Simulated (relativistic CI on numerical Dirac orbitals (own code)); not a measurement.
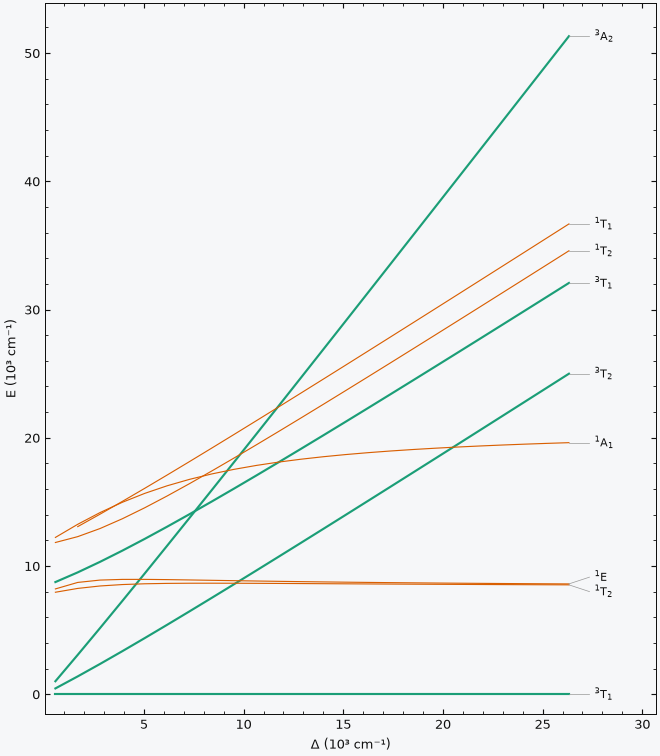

Term energies above the ground term against the cubic field splitting, with B = 560 cm⁻¹, C = 2,480 cm⁻¹. Parametric ligand-field model of a d shell (Racah B and C, crystal field, no spin-orbit coupling), computed by exact diagonalisation. Parity subscripts are left off.

**For which dⁿ configuration and site is this Tanabe–Sugano diagram drawn?**

d² in an octahedral field (d⁸ in a tetrahedral field gives the same diagram). The ground term is ³T₁ over the whole range. At Δ = 24,080 cm⁻¹ the lowest spin-allowed transitions from ³T₁ go to ³T₂ at 22,800 cm⁻¹ (439 nm), ³T₁ at 29,900 cm⁻¹ (335 nm) and ³A₂ at 46,900 cm⁻¹ (213 nm).
